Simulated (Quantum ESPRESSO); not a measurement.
**Carriers in Mg3PN (invented, antiperovskite type)**

How do electrons and holes move in Mg3PN (invented, antiperovskite type)? Find the band edges, their curvature and the transport coefficients against doping.

Method: DFT LDA, scalar-relativistic, plane waves, PseudoDojo norm-conserving pseudopotentials, in Quantum ESPRESSO 7.5.

## (1) The starting structure

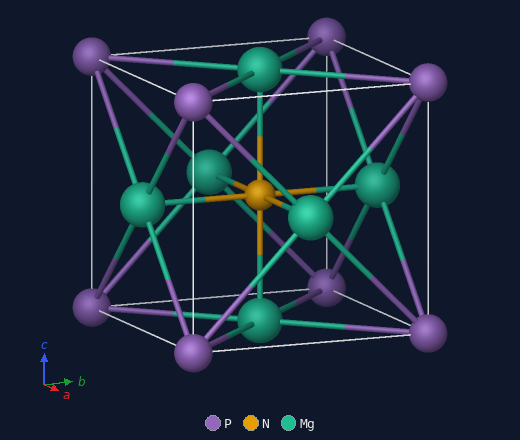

The cell as given, slightly off an axis (phosphorus purple, nitrogen orange, magnesium teal). Some periodic images of atoms are drawn too.

## (2) A first look on a coarse mesh

A cheap first run: it tells metal from semiconductor and sets the mesh and the occupations of what follows.

Contents of probe.in:

```
 &control
    calculation='scf',
    prefix='x',
    outdir='./tmp',
    pseudo_dir='./pseudo',
    tprnfor=.true.,
    tstress=.true.,
    verbosity='high',
 /
 &system
    ibrav=0,
    nat=5,
    ntyp=3,
    ecutwfc=84.0,
    occupations='smearing',
    smearing='gaussian',
    degauss=0.01,
 /
 &electrons
    conv_thr=1.0d-07,
    mixing_beta=0.7,
    electron_maxstep=100,
 /
ATOMIC_SPECIES
 P      30.9738  P.upf
 N      14.0070  N.upf
 Mg     24.3050  Mg.upf
CELL_PARAMETERS angstrom
     4.272800000    0.000000000    0.000000000
     0.000000000    4.272800000    0.000000000
     0.000000000    0.000000000    4.272800000
ATOMIC_POSITIONS crystal
 P      0.000000000   0.000000000   0.000000000
 N      0.500000000   0.500000000   0.500000000
 Mg     0.500000000   0.500000000   0.000000000
 Mg     0.500000000   0.000000000   0.500000000
 Mg     0.000000000   0.500000000   0.500000000
K_POINTS automatic
 4 4 4 0 0 0
```

Command:

```sh
OMP_NUM_THREADS=1 mpirun -n 4 pw.x -nk 4 -in probe.in > probe.out
```

Output:

```text
Program PWSCF v.7.5

     This program is part of the open-source Quantum ESPRESSO suite
     for quantum simulation of materials; please cite
         "P. Giannozzi et al., J. Phys.:Condens. Matter 21 395502 (2009);
         "P. Giannozzi et al., J. Phys.:Condens. Matter 29 465901 (2017);
         "P. Giannozzi et al., J. Chem. Phys. 152 154105 (2020);
     in publications or presentations arising from this work. More details at

     Message from routine setup:
     using ibrav=0 with symmetry is DISCOURAGED, use correct ibrav instead

     G-vector sticks info
     --------------------
     sticks:   dense  smooth     PW     G-vecs:    dense   smooth      PW
     Sum        1749    1749    497                54795    54795    8385

     Using Slab Decomposition

     bravais-lattice index     =            0
     lattice parameter (alat)  =       8.0744  a.u.
     unit-cell volume          =     526.4223 (a.u.)^3
     number of atoms/cell      =            5
     number of atomic types    =            3
     number of electrons       =        40.00
     number of Kohn-Sham states=           24
     kinetic-energy cutoff     =      84.0000  Ry
     charge density cutoff     =     336.0000  Ry
     scf convergence threshold =      1.0E-07
     mixing beta               =       0.7000
     number of iterations used =            8  plain     mixing
     Exchange-correlation= SLA  PW   NOGX NOGC
                           (   1   4   0   0   0   0   0)

     celldm(1)=   8.074422  celldm(2)=   0.000000  celldm(3)=   0.000000
     celldm(4)=   0.000000  celldm(5)=   0.000000  celldm(6)=   0.000000

     crystal axes: (cart. coord. in units of alat)
               a(1) = (   1.000000   0.000000   0.000000 )
               a(2) = (   0.000000   1.000000   0.000000 )
               a(3) = (   0.000000   0.000000   1.000000 )

     reciprocal axes: (cart. coord. in units 2 pi/alat)
               b(1) = (  1.000000  0.000000  0.000000 )
               b(2) = (  0.000000  1.000000  0.000000 )
               b(3) = (  0.000000  0.000000  1.000000 )

     PseudoPot. # 1 for P  read from file:
     ./pseudo/P.upf
     Pseudo is Norm-conserving + core correction, Zval =  5.0
     Using radial grid of 1298 points,  6 beta functions with:
                l(1) =   0
                l(2) =   0
                l(3) =   1
                l(4) =   1
                l(5) =   2
                l(6) =   2

     PseudoPot. # 2 for N  read from file:
     ./pseudo/N.upf
     Pseudo is Norm-conserving + core correction, Zval =  5.0
     Using radial grid of 1058 points,  4 beta functions with:
                l(1) =   0
                l(2) =   0
                l(3) =   1
                l(4) =   1

     PseudoPot. # 3 for Mg read from file:
     ./pseudo/Mg.upf
     Pseudo is Norm-conserving, Zval = 10.0
     Using radial grid of 1510 points,  4 beta functions with:
                l(1) =   0
                l(2) =   0
                l(3) =   1
                l(4) =   1

     atomic species   valence    mass     pseudopotential
     P                 5.00    30.97380     P ( 1.00)
     N                 5.00    14.00700     N ( 1.00)
     Mg               10.00    24.30500     Mg( 1.00)

     48 Sym. Ops., with inversion, found

                                    s                        frac. trans.

      isym =  1     identity

 cryst.   s( 1) = (     1          0          0      )
                  (     0          1          0      )
                  (     0          0          1      )

 cart.    s( 1) = (  1.0000000  0.0000000  0.0000000 )
                  (  0.0000000  1.0000000  0.0000000 )
                  (  0.0000000  0.0000000  1.0000000 )

      isym =  2     180 deg rotation - cart. axis [0,0,1]

 cryst.   s( 2) = (    -1          0          0      )
                  (     0         -1          0      )
                  (     0          0          1      )

 cart.    s( 2) = ( -1.0000000  0.0000000  0.0000000 )
                  (  0.0000000 -1.0000000  0.0000000 )
                  (  0.0000000  0.0000000  1.0000000 )

      isym =  3     180 deg rotation - cart. axis [0,1,0]

 cryst.   s( 3) = (    -1          0          0      )
                  (     0          1          0      )
                  (     0          0         -1      )

 cart.    s( 3) = ( -1.0000000  0.0000000  0.0000000 )
                  (  0.0000000  1.0000000  0.0000000 )
                  (  0.0000000  0.0000000 -1.0000000 )

      isym =  4     180 deg rotation - cart. axis [1,0,0]

 cryst.   s( 4) = (     1          0          0      )
                  (     0         -1          0      )
                  (     0          0         -1      )

 cart.    s( 4) = (  1.0000000  0.0000000  0.0000000 )
                  (  0.0000000 -1.0000000  0.0000000 )
                  (  0.0000000  0.0000000 -1.0000000 )

      isym =  5     180 deg rotation - cart. axis [1,1,0]

 cryst.   s( 5) = (     0          1          0      )
[...]
cart.    s( 5) = (  0.0000000  1.0000000  0.0000000 )
[...]
isym =  6     180 deg rotation - cart. axis [1,-1,0]

 cryst.   s( 6) = (     0         -1          0      )
[...]
cart.    s( 6) = (  0.0000000 -1.0000000  0.0000000 )
[...]
isym =  7      90 deg rotation - cart. axis [0,0,-1]

 cryst.   s( 7) = (     0         -1          0      )
[...]
cart.    s( 7) = (  0.0000000  1.0000000  0.0000000 )
[...]
isym =  8      90 deg rotation - cart. axis [0,0,1]

 cryst.   s( 8) = (     0          1          0      )
[...]
cart.    s( 8) = (  0.0000000 -1.0000000  0.0000000 )
[...]
isym =  9     180 deg rotation - cart. axis [1,0,1]

 cryst.   s( 9) = (     0          0          1      )
[...]
cart.    s( 9) = (  0.0000000  0.0000000  1.0000000 )
[...]
isym = 10     180 deg rotation - cart. axis [-1,0,1]

 cryst.   s(10) = (     0          0         -1      )
[...]
cart.    s(10) = (  0.0000000  0.0000000 -1.0000000 )
[...]
isym = 11      90 deg rotation - cart. axis [0,1,0]

 cryst.   s(11) = (     0          0         -1      )
[...]
cart.    s(11) = (  0.0000000  0.0000000  1.0000000 )
[...]
isym = 12      90 deg rotation - cart. axis [0,-1,0]

 cryst.   s(12) = (     0          0          1      )
[...]
-67.6414 -67.6362 -67.6353 -35.1183 -35.1178 -35.1178 -35.1113 -35.1113
   -35.1106 -34.9720 -34.9708 -34.9708  -6.3830  -2.3382   3.2335   3.8317
     3.8317   4.9965   6.5555   6.5555   9.0495   9.3996  11.1846  12.8212

     occupation numbers
     1.0000   1.0000   1.0000   1.0000   1.0000   1.0000   1.0000   1.0000
     1.0000   1.0000   1.0000   1.0000   1.0000   1.0000   1.0000   1.0000
     1.0000   1.0000   1.0000   1.0000   0.0000   0.0000   0.0000   0.0000

          k = 0.0000 0.0000-0.5000 (  6848 PWs)   bands (ev):

   -67.6400 -67.6376 -67.6353 -35.1171 -35.1150 -35.1150 -35.1134 -35.1134
   -35.1108 -34.9740 -34.9715 -34.9715  -6.2479  -2.3826   3.3521   3.6206
     4.1374   4.1374   6.1004   6.1004   9.7581  10.5343  12.0538  12.5654

     occupation numbers
     1.0000   1.0000   1.0000   1.0000   1.0000   1.0000   1.0000   1.0000
[...]
k = 0.0000 0.2500 0.2500 (  6849 PWs)   bands (ev):

[...]
occupation numbers
[...]
k = 0.0000 0.2500-0.5000 (  6838 PWs)   bands (ev):

[...]
occupation numbers
[...]
k = 0.0000-0.5000-0.5000 (  6872 PWs)   bands (ev):

[...]
occupation numbers
[...]
k = 0.2500 0.2500 0.2500 (  6881 PWs)   bands (ev):

[...]
occupation numbers
[...]
k = 0.2500 0.2500-0.5000 (  6834 PWs)   bands (ev):

[...]
occupation numbers
[...]
k = 0.2500-0.5000-0.5000 (  6860 PWs)   bands (ev):

[...]
occupation numbers
[...]
1.0000   1.0000   1.0000   1.0000   1.0000   1.0000   1.0000   1.0000
     1.0000   1.0000   1.0000   1.0000   0.0000   0.0000   0.0000   0.0000

          k =-0.5000-0.5000-0.5000 (  6776 PWs)   bands (ev):

   -67.6376 -67.6376 -67.6376 -35.1308 -35.1308 -35.1308 -35.0968 -35.0968
   -35.0968 -35.0156 -34.9530 -34.9530  -5.9272  -1.4591   3.0769   3.0769
     3.0769   3.9977   3.9977   3.9977  10.9593  10.9593  10.9593  14.6494

     occupation numbers
     1.0000   1.0000   1.0000   1.0000   1.0000   1.0000   1.0000   1.0000
     1.0000   1.0000   1.0000   1.0000   1.0000   1.0000   1.0000   1.0000
     1.0000   1.0000   1.0000   1.0000   0.0000   0.0000   0.0000   0.0000

     the Fermi energy is     7.5419 ev

!    total energy              =    -390.59357836 Ry
     estimated scf accuracy    <       0.00000009 Ry
     smearing contrib. (-TS)   =      -0.00000000 Ry
     internal energy E=F+TS    =    -390.59357836 Ry

     The total energy is F=E-TS. E is the sum of the following terms:
     one-electron contribution =    -273.98021334 Ry
     hartree contribution      =     136.26806999 Ry
     xc contribution           =     -56.43393345 Ry
     ewald contribution        =    -196.44750155 Ry

     convergence has been achieved in   8 iterations

     Forces acting on atoms (cartesian axes, Ry/au):

     atom    1 type  1   force =     0.00000000    0.00000000    0.00000000
     atom    2 type  2   force =     0.00000000    0.00000000    0.00000000
     atom    3 type  3   force =     0.00000000    0.00000000    0.00000000
     atom    4 type  3   force =     0.00000000    0.00000000    0.00000000
     atom    5 type  3   force =     0.00000000    0.00000000    0.00000000
     The non-local contrib.  to forces
     atom    1 type  1   force =     0.00000000    0.00000000    0.00000000
     atom    2 type  2   force =     0.00000000    0.00000000    0.00000000
     atom    3 type  3   force =     0.00000000    0.00000000    0.00000000
     atom    4 type  3   force =     0.00000000    0.00000000    0.00000000
     atom    5 type  3   force =     0.00000000    0.00000000    0.00000000
     The ionic contribution  to forces
     atom    1 type  1   force =    -0.00000000   -0.00000000   -0.00000000
     atom    2 type  2   force =     0.00000000    0.00000000    0.00000000
     atom    3 type  3   force =     0.00000000    0.00000000   -0.00000000
     atom    4 type  3   force =     0.00000000   -0.00000000    0.00000000
     atom    5 type  3   force =    -0.00000000    0.00000000    0.00000000
     The local contribution  to forces
     atom    1 type  1   force =     0.00000000    0.00000000    0.00000000
[...]
The core correction contribution to forces
[...]
The Hubbard contrib.    to forces
[...]
atom    3 type  3   force =     0.00000000    0.00000000    0.00000000
     atom    4 type  3   force =     0.00000000    0.00000000    0.00000000
     atom    5 type  3   force =     0.00000000    0.00000000    0.00000000
     The SCF correction term to forces
     atom    1 type  1   force =     0.00000000   -0.00000000    0.00000000
     atom    2 type  2   force =     0.00000000   -0.00000000   -0.00000000
     atom    3 type  3   force =     0.00000000   -0.00000000    0.00000000
     atom    4 type  3   force =    -0.00000000   -0.00000000   -0.00000000
     atom    5 type  3   force =    -0.00000000    0.00000000    0.00000000

     Total force =     0.000000     Total SCF correction =     0.000000

     Computing stress (Cartesian axis) and pressure

          total   stress  (Ry/bohr**3)                   (kbar)     P=      -94.23
  -0.00064057   0.00000000   0.00000000          -94.23        0.00        0.00
   0.00000000  -0.00064057   0.00000000            0.00      -94.23        0.00
   0.00000000   0.00000000  -0.00064057            0.00        0.00      -94.23

     kinetic stress (kbar)  41353.58      0.00      0.00
                                0.00  41353.58      0.00
                                0.00      0.00  41353.58

     local   stress (kbar) -11057.39     -0.00     -0.00
                               -0.00 -11057.39      0.00
                               -0.00      0.00 -11057.39

     nonloc. stress (kbar) -19892.42      0.00      0.00
                                0.00 -19892.42      0.00
                                0.00      0.00 -19892.42

     hartree stress (kbar)  12693.06      0.00     -0.00
                                0.00  12693.06     -0.00
                               -0.00     -0.00  12693.06

     exc-cor stress (kbar)  -4374.16      0.00      0.00
                                0.00  -4374.16      0.00
                                0.00      0.00  -4374.16

     corecor stress (kbar)   -518.27     -0.00      0.00
                               -0.00   -518.27      0.00
                                0.00      0.00   -518.27

     ewald   stress (kbar) -18298.63      0.00      0.00
                                0.00 -18298.63      0.00
                                0.00      0.00 -18298.63

     hubbard stress (kbar)      0.00      0.00      0.00
                                0.00      0.00      0.00
                                0.00      0.00      0.00

     DFT-D   stress (kbar)      0.00      0.00      0.00
[...]
XDM     stress (kbar)      0.00      0.00      0.00
[...]
dft-nl  stress (kbar)      0.00      0.00      0.00
                                0.00      0.00      0.00
                                0.00      0.00      0.00

     TS-vdW  stress (kbar)      0.00      0.00      0.00
                                0.00      0.00      0.00
                                0.00      0.00      0.00

     MDB     stress (kbar)      0.00      0.00      0.00
                                0.00      0.00      0.00
                                0.00      0.00      0.00

     3D-RISM stress (kbar)      0.00      0.00      0.00
                                0.00      0.00      0.00
                                0.00      0.00      0.00

     Writing all to output data dir ./tmp/x.save/ :
     XML data file, charge density, pseudopotentials, collected wavefunctions

   JOB DONE.
```

Run time: 6.8 s. Hardware: 4 MPI ranks of Arm Neoverse V1, shared host; peak memory 0.1 GiB.

A gap read on the k-mesh alone can miss the band edges.

Numbers from this step:

- free energy: -5314.2964 eV
- energy per atom: -1062.8593 eV
- volume per atom: 15.60 Å³
- pressure: -9.423 GPa
- gap on the ground-state mesh: 1.269 eV

The cell starts stretched (-9.4 GPa), and the mesh shows a gap of 1.27 eV.

(Continued in part 2 of 5.)

[Launcher and loader lines and one remark on files are left out of these logs.]

[Logs are printed without paths, hosts, clocks, repeated set-up lines and the standing remarks that a program may print on its own settings, such as how far it seeks lower states.]

[Hosts, paths, dates, database ids (printed as entryN), source tags and the programs' standing remarks are cut or masked in the printed files.]
